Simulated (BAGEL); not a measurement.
# C5H4O2 (2-furaldehyde): PBE0/def2-SVP (density fitting with cc-pvqz-jkfit)

What is the energy change on altering one bond length of C5H4O2 (2-furaldehyde) at PBE0/def2-SVP (density fitting with cc-pvqz-jkfit)? 

Program for the calculation: BAGEL 1.2.2.

1 further run of the same task is left out (set aside as unsound or not needed). Runs told in other sessions of the task aren't counted.

## Step 1: Starting point

The species is C5H4O2 (11 atoms), meant as a singlet with charge 0. SMILES: `O=Cc1ccco1`. The shape is that of a PBE0-D4/def2-TZVP optimisation. This is one conformer, not always the lowest.

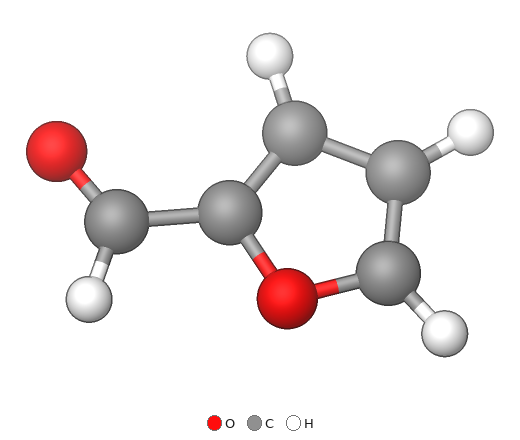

Viewed from a chosen angle; oxygen red, carbon grey, hydrogen white.

## Step 2: The energy at PBE0/def2-SVP (density fitting with cc-pvqz-jkfit)

File job.json:

```json
{ "bagel" : [

{
  "title" : "molecule",
  "basis" : "svp",
  "df_basis" : "cc-pvqz-jkfit",
  "angstrom" : true,
  "geometry" : [
    { "atom" : "O", "xyz" : [       0.367230,      -1.650660,       2.356660 ] },
    { "atom" : "C", "xyz" : [       0.061690,      -1.675540,       1.189180 ] },
    { "atom" : "C", "xyz" : [       0.014960,      -0.500530,       0.341860 ] },
    { "atom" : "C", "xyz" : [       0.266770,       0.821670,       0.565710 ] },
    { "atom" : "C", "xyz" : [       0.045410,       1.481990,      -0.665060 ] },
    { "atom" : "C", "xyz" : [      -0.324590,       0.513440,      -1.546740 ] },
    { "atom" : "O", "xyz" : [      -0.348210,      -0.687980,      -0.956540 ] },
    { "atom" : "H", "xyz" : [      -0.209870,      -2.619450,       0.674360 ] },
    { "atom" : "H", "xyz" : [       0.572770,       1.246420,       1.508260 ] },
    { "atom" : "H", "xyz" : [       0.145060,       2.534390,      -0.876660 ] },
    { "atom" : "H", "xyz" : [      -0.591230,       0.536230,      -2.591030 ] }
  ]
},

{ "title" : "ks", "xc_func" : "pbe0" },

{ "title" : "print", "file" : "orbitals.molden", "orbitals" : true }

]}
```

The run is started by

```sh
$ BAGEL_NUM_THREADS=1 BAGEL job.json > job.out
```

The program printed:

```text
* using 1 threads per process

  ===============================================================
  ===============================================================

  *** Geometry ***

  { "atom" : "O", "xyz" : [      0.693964,     -3.119295,      4.453442 ] },
  { "atom" : "C", "xyz" : [      0.116577,     -3.166312,      2.247225 ] },
  { "atom" : "C", "xyz" : [      0.028270,     -0.945865,      0.646022 ] },
  { "atom" : "C", "xyz" : [      0.504122,      1.552731,      1.069037 ] },
  { "atom" : "C", "xyz" : [      0.085812,      2.800555,     -1.256781 ] },
  { "atom" : "C", "xyz" : [     -0.613386,      0.970261,     -2.922915 ] },
  { "atom" : "O", "xyz" : [     -0.658022,     -1.300094,     -1.807599 ] },
  { "atom" : "H", "xyz" : [     -0.396597,     -4.950043,      1.274356 ] },
  { "atom" : "H", "xyz" : [      1.082378,      2.355392,      2.850198 ] },
  { "atom" : "H", "xyz" : [      0.274124,      4.789303,     -1.656647 ] },
  { "atom" : "H", "xyz" : [     -1.117263,      1.013328,     -4.896337 ] },

  Number of auxiliary basis functions:      946

  Since a DF basis is specified, we compute 2- and 3-index integrals:
    o Being stored without compression. Storage requirement is 0.105 GB

  Number of basis functions:      118
  Number of electrons      :       50

    * METHOD: MOLECULE                             1.60

  *** Kohn-Sham DFT ***

    * Removing 23956 points whose weight is below 1.00e-10
    * Grid points: 140010

  === Nuclear Repulsion ===
   272.1943841111

       - DIIS with orbital gradients will be used.

  === KS iteration (pbe0 / svp) ===
      0       -296.56858214          0.13117257           1.21
      1       -253.72545929          0.16102124           1.04
      2       -269.79240269          0.14339794           1.02
      3       -297.36374672          0.15974388           1.01
      4       -325.14288242          0.10100456           0.99
      5       -342.16153156          0.02389347           1.02
      6       -341.97766581          0.02858207           0.99
      7       -342.63163060          0.00964265           1.02
      8       -342.70992220          0.00223562           1.04
      9       -342.71371358          0.00103686           1.03
     10       -342.71459343          0.00038542           1.11
     11       -342.71472760          0.00008065           1.05
     12       -342.71473260          0.00003397           1.01
     13       -342.71473322          0.00002092           1.03
     14       -342.71473354          0.00000874           0.99
     15       -342.71473360          0.00000121           0.99
     16       -342.71473360          0.00000055           0.99
     17       -342.71473360          0.00000015           0.99
     18       -342.71473360          0.00000006           0.99
     19       -342.71473360          0.00000004           1.00
     20       -342.71473360          0.00000002           1.02
     21       -342.71473360          0.00000001           1.00
    * SCF iteration converged.

    * Permanent dipole moment:
           (    0.183803,    -0.737870,     1.129477) a.u.

    * METHOD: KS                                  24.22

    * METHOD: PRINT                                0.03

  ===============================================================
```

Wall time 26 s (1 thread of Intel Xeon Platinum 8259CL at 2.50GHz (Skylake/Cascade Lake), shared host); peak memory 0.79 GiB.

## Step 3: The distorted shape, same level

File input.json:

```json
{ "bagel" : [

{
  "title" : "molecule",
  "basis" : "svp",
  "df_basis" : "cc-pvqz-jkfit",
  "angstrom" : true,
  "geometry" : [
    { "atom" : "O", "xyz" : [    0.352281,   -1.808531,    2.388402 ] },
    { "atom" : "C", "xyz" : [    0.046741,   -1.833411,    1.220922 ] },
    { "atom" : "C", "xyz" : [    0.000011,   -0.658401,    0.373602 ] },
    { "atom" : "C", "xyz" : [    0.251821,    0.663799,    0.597452 ] },
    { "atom" : "C", "xyz" : [    0.030461,    1.324119,   -0.633318 ] },
    { "atom" : "C", "xyz" : [   -0.339539,    0.355569,   -1.514998 ] },
    { "atom" : "O", "xyz" : [   -0.363159,   -0.845851,   -0.924798 ] },
    { "atom" : "H", "xyz" : [   -0.224819,   -2.777321,    0.706102 ] },
    { "atom" : "H", "xyz" : [    0.557821,    1.088549,    1.540002 ] },
    { "atom" : "H", "xyz" : [    0.145060,    2.534390,   -0.876660 ] },
    { "atom" : "H", "xyz" : [   -0.606179,    0.378359,   -2.559288 ] }
  ]
},
{ "title" : "ks", "xc_func" : "pbe0" },
{ "title" : "print", "file" : "orbitals.molden", "orbitals" : true }

]}
```

The run is started by

```sh
$ BAGEL_NUM_THREADS=1 BAGEL input.json > input.out
```

The program printed:

```text
* using 1 threads per process

  ===============================================================
  ===============================================================

  *** Geometry ***

  { "atom" : "O", "xyz" : [      0.665715,     -3.417628,      4.513426 ] },
  { "atom" : "C", "xyz" : [      0.088328,     -3.464645,      2.307208 ] },
  { "atom" : "C", "xyz" : [      0.000021,     -1.244198,      0.706005 ] },
  { "atom" : "C", "xyz" : [      0.475873,      1.254398,      1.129021 ] },
  { "atom" : "C", "xyz" : [      0.057563,      2.502222,     -1.196798 ] },
  { "atom" : "C", "xyz" : [     -0.641636,      0.671928,     -2.862931 ] },
  { "atom" : "O", "xyz" : [     -0.686271,     -1.598427,     -1.747615 ] },
  { "atom" : "H", "xyz" : [     -0.424846,     -5.248376,      1.334339 ] },
  { "atom" : "H", "xyz" : [      1.054129,      2.057059,      2.910182 ] },
  { "atom" : "H", "xyz" : [      0.274124,      4.789303,     -1.656647 ] },
  { "atom" : "H", "xyz" : [     -1.145512,      0.714995,     -4.836353 ] },

  Number of auxiliary basis functions:      946

  Since a DF basis is specified, we compute 2- and 3-index integrals:
    o Being stored without compression. Storage requirement is 0.105 GB

  Number of basis functions:      118
  Number of electrons      :       50

    * METHOD: MOLECULE                             1.75

  *** Kohn-Sham DFT ***

    * Removing 23761 points whose weight is below 1.00e-10
    * Grid points: 140205

  === Nuclear Repulsion ===
   271.4729970896

       - DIIS with orbital gradients will be used.

  === KS iteration (pbe0 / svp) ===
      0       -296.67065451          0.13084340           1.09
      1       -254.16621762          0.16265150           1.00
      2       -270.16550598          0.14326050           1.01
      3       -296.40351824          0.15341836           1.01
      4       -316.27511899          0.12348901           1.01
      5       -342.02417835          0.02517248           1.02
      6       -341.69097031          0.03310857           0.98
      7       -342.58328871          0.01139362           0.99
      8       -342.69559838          0.00273241           0.99
      9       -342.70063575          0.00156307           1.01
     10       -342.70269040          0.00048391           0.98
     11       -342.70291732          0.00009138           0.99
     12       -342.70292432          0.00003359           0.99
     13       -342.70292461          0.00002824           1.00
     14       -342.70292524          0.00000751           1.01
     15       -342.70292529          0.00000216           0.99
     16       -342.70292529          0.00000076           0.99
     17       -342.70292529          0.00000027           0.99
     18       -342.70292529          0.00000006           0.99
     19       -342.70292529          0.00000006           1.00
     20       -342.70292529          0.00000002           1.01
     21       -342.70292529          0.00000001           0.98
    * SCF iteration converged.

    * Permanent dipole moment:
           (    0.182682,    -0.735010,     1.123522) a.u.

    * METHOD: KS                                  23.57

    * METHOD: PRINT                                0.03

  ===============================================================
```

Wall time 26 s (1 thread of Intel Xeon Platinum 8259CL at 2.50GHz (Skylake/Cascade Lake), shared host); peak memory 0.79 GiB.

## Step 4: Outcome

Level: PBE0/def2-SVP (density fitting with cc-pvqz-jkfit).

```
                                                          quantity          value
                                         first shape: total energy  -342.71473 Eh
                                        first shape: dipole moment         3.46 D
                                          first shape: HOMO energy       -7.24 eV
                                          first shape: LUMO energy       -1.68 eV
                                        first shape: HOMO–LUMO gap        5.57 eV
                                     distorted shape: total energy  -342.70293 Eh
                                    distorted shape: dipole moment         3.44 D
                                      distorted shape: HOMO energy       -7.25 eV
                                      distorted shape: LUMO energy       -1.69 eV
                                    distorted shape: HOMO–LUMO gap        5.57 eV
energy change with the C5–H10 bond stretched from 1.078 to 1.240 Å       0.321 eV
```

In words: With the C5–H10 bond stretched from 1.078 to 1.240 Å the energy rises by 0.32 eV (31.0 kJ/mol). The first shape isn't relaxed at this level, so the change isn't measured from a minimum.
